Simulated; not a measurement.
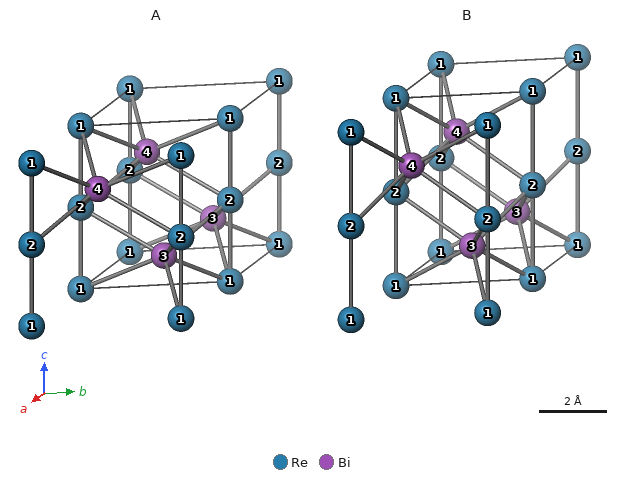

Two geometries of a crystal of ReBi (built on the NiAs type), drawn at one scale. One is the start of a relaxation, the other its converged end. A ball-and-stick model of the cell of the calculation, repeated 2 × 1 × 1 with one cell outlined, seen slightly off an axis.

Level of theory: DFT PBE, scalar-relativistic, plane waves, PAW. Settings: plane-wave cutoff 420 eV; k-point mesh 10 × 10 × 6; occupations gaussian; smearing width 0.05 eV; no spin polarisation; cell and atoms relaxed; force threshold 0.01 eV/Å; at most 60 steps.

Question: Which geometry has the lower energy?

Answer: Structure A is the relaxed one. The atoms keep their places relative to the cell (all moves are under 0.005 Å). The drawn cell changes as follows: a = b 4.171 → 4.561 Å (+9.3 %), c 5.814 → 5.053 Å (−13.1 %); the volume changes by +3.9 %. Some distances before and after: Re1–Re2 2.907 → 2.527 Å, Re1–Bi3 2.813 → 2.921 Å. Bond angles that change, for instance: Re1–Bi3–Re1 95.7° → 102.7°, Re1–Bi3–Re2 129.3° → 126.4°. The space group stays P6_3/mmc (No. 194). The energy falls by 1.148 eV per cell of the calculation in 6 accepted moves (8 points after the start). All forces vanish by symmetry, so only the cell relaxes. Pressure: 2.34 GPa at the start and 0.00 GPa at the end. At 2 points the geometry stayed and the basis and grid were re-selected for the new cell (energy shift of 6.0 meV per cell of the calculation at most each time).

The PBE cell relaxation behind this (4 atoms in its input) took 39 s (wall time) on 2 threads of Arm Neoverse V2, with a peak memory of 0.47 GiB. The command was `dft run input.yaml --threads 2 --pin off --max-ram 2662MiB --backend cpu --events-out ev --progress --plain --runs-dir out`. The host was shared, and the program was a development build.
